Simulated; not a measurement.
Zn: single-point calculation

System: Zn (P6₃/mmc, 2 atoms in the cell).
Method: DFT, PBEsol, plane waves, PAW, no spin polarisation.

Figures and captions count atoms from 1; the log counts them from 0 in places.

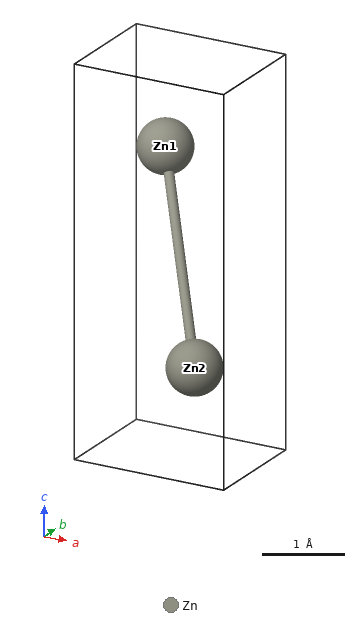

Figure 1. The input geometry (ball-and-stick view of the cell of the calculation, seen slightly off an axis; atoms are numbered from 1 in the order of the input). An atom can appear more than once, as a periodic image. Near neighbours in the periodic cell (some may lie outside the picture): Zn has 12 Zn at 2.66 to 2.91 Å.

Key numbers

| quantity | value |
| --- | --- |
| outcome | converged |
| space group (tolerance 0.01 Å) | P6₃/mmc (194) |
| electrons treated | 24 |
| free energy | −6561.7735 eV |
| Fermi energy | 10.942 eV |
| pressure | −5.10 GPa |
| largest force (length of the vector) | under 0.001 eV/Å |
| hardware | 4 threads of Arm Neoverse V1, 24 GiB of memory available, shared host |
| wall time | 13 s (CPU time 50 s) |
| peak memory | 0.72 GiB |

Remarks

Settings chosen away from the usual ones: basis.ecutrho_ratio = 4, basis.xc_grid = 4, crystal.symmetry = {"detect": false}. The cell is under a tension of 5.1 GPa at this level, so it is not at its equilibrium volume.

Input
```yaml
crystal:
  lattice:
    - [2.660001180602, 0.0, 0.0]
    - [-1.330000590301, 2.303628596498, 0.0]
    - [0.0, 0.0, 4.9369621911]
  atoms:
    - { symbol: Zn, position: [0.3333333333333, 0.6666666666667, 0.75] }
    - { symbol: Zn, position: [0.6666666666667, 0.3333333333333, 0.25] }
  symmetry: { detect: false }
basis:
  ecutwfc: 420
  ecutrho_ratio: 4
  xc_grid: 4
kpoints:
  mp_grid: { grid: [14, 14, 8] }
hamiltonian:
  xc: pbesol
scf:
  occupations: { method: gaussian, width: 0.05 }
output:
  forces: true
  stress: true
  write_density: true
  write_potential: true
  elf: true
  volumetric_format: npy
```

Command:
```bash
dft run input.yaml --threads 4 --pin off --max-ram 9216MiB --backend cpu --events-out ev --progress --plain --runs-dir out
```

What the program printed
```
Engine: dft, aarch64-unknown-linux-gnu
Pseudopotentials: kind: paw
Pseudopotential: Zn, paw, valence charge 12, recommended cutoff 420 eV (normal), Zn.paw
Functional definition: PBEsol
  exchange = pbesol_x
  correlation = pbesol_c
Crystal: 2 atoms, lattice volume = 30.252 Å³
Basis set: ecut = 420 eV, 587 PW (Γ), exchange–correlation on 72×72×144 points (64 copies of the dense FFT grid, shifted against one another)
Bands: 16, of which v1, the nominal top of the filled ones, is band 12 counted from 1 (11 counted from 0)
Symmetry: 1 space group operations
k-points: 788 of 1568 (time reversal used)
Non-local potential: Zn, projectors of the file, l = 0: 2, l = 1: 2, l = 2: 3, l = 3: 1
PAW form: soft (Blöchl's): semilocal exchange-correlation on the pseudo side does not see the compensation charge
PAW frozen core: Zn, regenerated for the run's functional, and the local potential with it (the file was generated under x = pbe(κ = 0.804, μ = 0.2195149727645171), c = pbe(β = 0.06672455060314922))
PAW one-centre angular grid: Zn, 590 points (default); XC on 64 Gauss nodes
Initial density: superposition of atomic densities (neutral atoms: chi_scale 0, normalization atom), corrected by the library's trained network
Initial wavefunctions: pseudopotential atomic-orbital guess
Functional: x = pbesol(κ = 0.804, μ = 0.12345679012345678), c = pbesol(β = 0.046)
SCF iter   1: F=—  HF=-6561.774717 eV  |F-HF|=—  |Δ(HF+E_count)|=         —  Δρ=4.79e-3  dr2=4.05e-3  ethr=1.77e-3  ⟨swp⟩=5.2  Hψ=61984  notcnv=0
preconditioner: auto → none  [insulator: Δε(μ)=0.077 eV  Ē_g=13.031 eV  σ=0.050 eV  W_gap=0.55  n_scr=4 (ndim 8)  ℏωp=33.1 eV  f_vac=0.000  D(μ)=0.42/eV (n_scr^D=2)  ε∞_Penn≈7.4]
SCF iter   2: F=—  HF=-6561.774063 eV  |F-HF|=—  |Δ(HF+E_count)|=   6.54e-4  Δρ=2.28e-3  dr2=8.37e-4  ethr=1.69e-5  ⟨swp⟩=2.0  Hψ=31412  notcnv=0  defer=39
SCF iter   3: F=—  HF=-6561.773498 eV  |F-HF|=—  |Δ(HF+E_count)|=   5.65e-4  Δρ=4.99e-4  dr2=4.49e-5  ethr=3.49e-6  ⟨swp⟩=2.0  Hψ=21471  notcnv=0  defer=39
SCF iter   4: F=—  HF=-6561.773504 eV  |F-HF|=—  |Δ(HF+E_count)|=   5.54e-6  Δρ=4.09e-5  dr2=1.65e-7  ethr=1.87e-7  ⟨swp⟩=2.6  Hψ=21476  notcnv=0  defer=39
iter 5 did not close the SCF: its close was put off for the readings that it lacked (scf_convergence_deferred on its scf_iter line)
SCF iter   5: F=-6561.773504 eV  HF=-6561.773504 eV  |F-HF|=2.78e-8  |Δ(HF+E_count)|=   2.59e-7  Δρ=1.36e-5  dr2=1.47e-8  ethr=6.88e-10  ⟨swp⟩=2.0  Hψ=21490  notcnv=0  defer=39
SCF iter   6: F=-6561.773504 eV  HF=-6561.773504 eV  |F-HF|=1.78e-9  |Δ(HF+E_count)|=   3.05e-8  Δρ=2.02e-6  dr2=1.61e-9  ethr=6.12e-11  ⟨swp⟩=5.4  Hψ=76699  notcnv=0
SCF 1 converged in 6 iterations: F = -6561.773504 eV  dr2 = 1.61e-9
  greatest PAW one-centre occupation: 0.981 electrons in one spin orbital (limit 2), on the Zn atom at site 0 (counted from 0), in its partial waves of l = 2
```

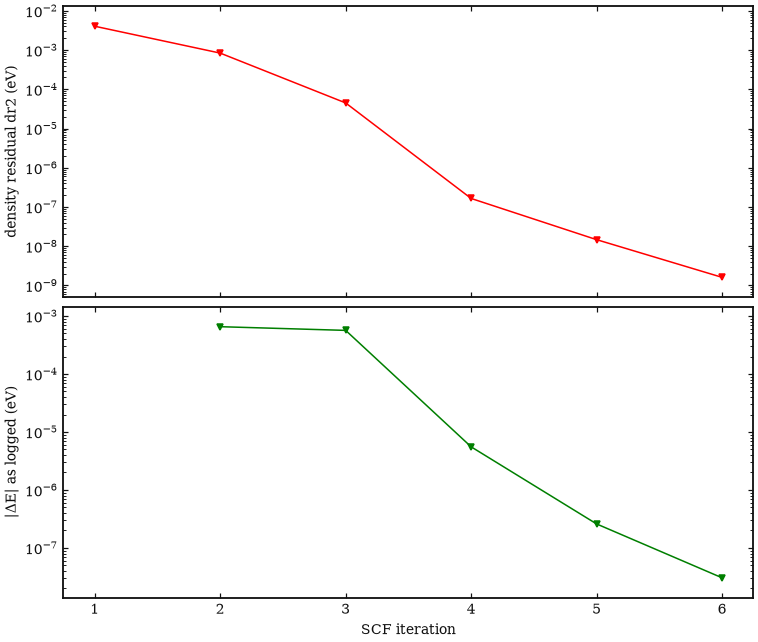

Figure 2. Convergence of the self-consistent field: density residual dr2 and size of the energy change against the SCF iteration. The residual falls at every step.

```
SCF converged after 6 iterations
Free energy (F): -6561.773504 eV
Harris-Foulkes:  -6561.773504 eV  (|F-HF|=1.78e-9)
Internal energy: -6561.772956 eV  (E = F + TS)
E sigma→0 (E₀):  -6561.773230 eV
Entropy (-TS):   -0.000548 eV (-0.274 meV/atom)
Fermi energy:    10.941902 eV
--- Per-component energies (eV) ---
  E_band       = 95.337453
  E_kinetic    = 262.243648
  E_local      = -3069.508001  (includes V_loc(G=0)·N_el)
  E_nonlocal   = 1223.592652
  E_hartree    = 1283.722610
  E_xc         = -272.490951
  E_vxc        = -106.406679  (∫ρ·V_xc dr)
  E_paw        = -3575.664356  (= ΣΔE_a)
  E_vpaw       = -782.028686  (= ΣTr[D̂ρ^β])
  E_aug_tail   = -0.000740  (compensation charges beyond the density's cutoff)
  E_ewald      = -2415.262528
  E_core_change = 1.594710  (= ΣΔE_core)
  E_smearing   = -0.000548  (= −TS)
  E_closure    = 0.000000  (closes the sum)
  Σ components = -6561.773504   (vs F -6561.773504, Δ=0.00e0)
--- Forces (eV/Å), atoms counted from 1 ---
  atom   1  Zn     0.00000003     0.00000000     0.00000048
  atom   2  Zn    -0.00000005    -0.00000001    -0.00000052
  max |Σ_I F_I| component: 3.88e-8 eV/Å
--- Stress (GPa, compression-positive) ---
       -4.643532      -0.000000       0.000000
       -0.000000      -4.643532      -0.000000
        0.000000      -0.000000      -6.013243
  P = ⅓ Tr σ = -5.1001 GPa (-51.001 kbar)
--- Band table (eV; the first three rows and the last of 788) ---
  k-point 0: bands = ["0.4922", "2.3527", "3.0721", "3.3061", "3.3061", "3.3571", "3.3571", "3.6911", "3.6911", "3.9032", "3.9032", "7.2730", "7.9292", "24.5227", "28.0889", "28.3337"]
  k-point 1: bands = ["0.5872", "2.3417", "3.0737", "3.3048", "3.3048", "3.3527", "3.3527", "3.7024", "3.7024", "3.8976", "3.8976", "6.0680", "9.3422", "22.9405", "28.4277", "28.4277"]
  k-point 2: bands = ["0.8648", "2.2923", "3.0869", "3.3031", "3.3031", "3.3412", "3.3412", "3.7327", "3.7327", "3.8807", "3.8807", "4.8244", "11.2251", "20.4369", "28.7042", "28.7042"]
  k-point 787: bands = ["2.5758", "2.5758", "2.8828", "2.8828", "3.6644", "3.6645", "3.8770", "3.8771", "4.0943", "4.0944", "9.0520", "9.0520", "11.0750", "11.0750", "21.0465", "21.0465"]
```

File rho_z.tsv
```
# z_ang	rho[e/angstrom^3]
# format = dft-planar-average/11
# lattice	2.660001181	0.000000000	0.000000000
# lattice	-1.330000590	2.303628596	0.000000000
# lattice	0.000000000	0.000000000	4.936962191
# sites	2
# site	30	-0.000000000	1.535752398	3.702721643
# site	30	1.330000590	0.767876199	1.234240548
0.000000	1.469132e-1
0.137138	1.537520e-1
0.274276	1.766990e-1
0.411414	2.234956e-1
0.548551	3.071183e-1
0.685689	4.623930e-1
0.822827	7.906299e-1
0.959965	1.420309e0
1.097103	2.222109e0
1.234241	2.620127e0
1.371378	2.222109e0
1.508516	1.420309e0
1.645654	7.906300e-1
1.782792	4.623931e-1
1.919930	3.071184e-1
2.057068	2.234957e-1
2.194205	1.766991e-1
2.331343	1.537521e-1
2.468481	1.469133e-1
2.605619	1.537521e-1
2.742757	1.766990e-1
2.879895	2.234955e-1
3.017032	3.071182e-1
3.154170	4.623927e-1
3.291308	7.906295e-1
3.428446	1.420308e0
3.565584	2.222108e0
3.702722	2.620126e0
3.839859	2.222108e0
3.976997	1.420308e0
4.114135	7.906294e-1
4.251273	4.623926e-1
4.388411	3.071181e-1
4.525549	2.234954e-1
4.662687	1.766989e-1
4.799824	1.537520e-1
```

File v_z.tsv
```
# z_ang	v_es[eV]	v_tot[eV]
# format = dft-planar-average/11
# xc	pbesol
# density_cutoff_ev	1680
# datasets	Zn=:simpson_from_first_knot:soft:shift=-765113
# lattice	2.660001181	0.000000000	0.000000000
# lattice	-1.330000590	2.303628596	0.000000000
# lattice	0.000000000	0.000000000	4.936962191
# sites	2
# site	30	-0.000000000	1.535752398	3.702721643
# site	30	1.330000590	0.767876199	1.234240548
0.000000	1.178786e1	2.935066e0
0.137138	1.159022e1	2.680187e0
0.274276	1.078898e1	1.622048e0
0.411414	8.906754e0	-7.583274e-1
0.548551	6.168056e0	-4.320502e0
0.685689	3.230312e0	-8.411966e0
0.822827	4.914312e-1	-1.236617e1
0.959965	-1.765691e0	-1.564040e1
1.097103	-3.251125e0	-1.778116e1
1.234241	-3.764151e0	-1.851899e1
1.371378	-3.251122e0	-1.778116e1
1.508516	-1.765686e0	-1.564040e1
1.645654	4.914378e-1	-1.236616e1
1.782792	3.230321e0	-8.411959e0
1.919930	6.168065e0	-4.320493e0
2.057068	8.906764e0	-7.583180e-1
2.194205	1.078899e1	1.622058e0
2.331343	1.159023e1	2.680197e0
2.468481	1.178787e1	2.935077e0
2.605619	1.159022e1	2.680186e0
2.742757	1.078897e1	1.622036e0
2.879895	8.906730e0	-7.583505e-1
3.017032	6.168020e0	-4.320536e0
3.154170	3.230265e0	-8.412011e0
3.291308	4.913733e-1	-1.236622e1
3.428446	-1.765758e0	-1.564047e1
3.565584	-3.251199e0	-1.778123e1
3.702722	-3.764229e0	-1.851906e1
3.839859	-3.251202e0	-1.778123e1
3.976997	-1.765763e0	-1.564047e1
4.114135	4.913665e-1	-1.236623e1
4.251273	3.230256e0	-8.412018e0
4.388411	6.168010e0	-4.320544e0
4.525549	8.906719e0	-7.583600e-1
4.662687	1.078896e1	1.622026e0
4.799824	1.159021e1	2.680176e0
```

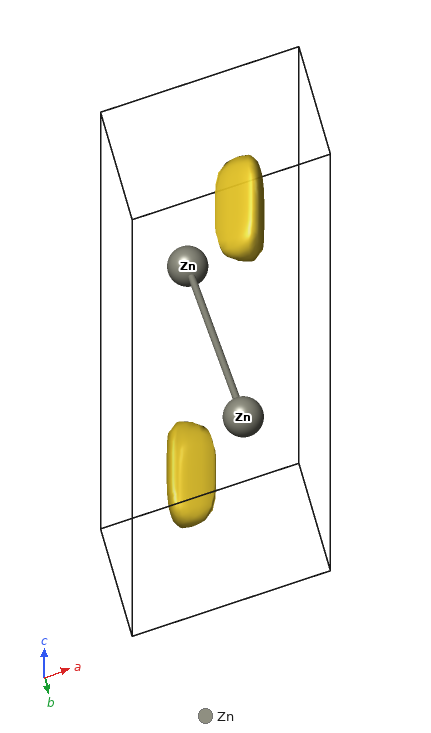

Figure 3. Isosurface of the ELF at 0.4 (yellow), seen at an oblique angle. Core shells and regions of very low density are left out. Sticks mark near contacts. The outline is the cell set on symmetry axes. Values along the shortest contacts: Zn–Zn (2.66 Å): the ELF is about 0.35 at the midpoint. Zn–Zn (2.91 Å): the ELF is about 0.25 at the midpoint. In a PAW calculation such maps are meaningful between the atoms, not at the nuclei.

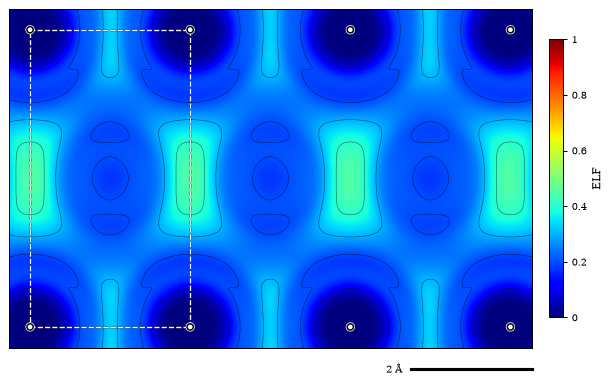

Figure 4. ELF on the (010) plane of the conventional cell. Circles mark the nuclei in the plane (Zn). The section cuts through Zn sites. Zn–Zn (2.66 Å): the ELF is about 0.35 at the midpoint.
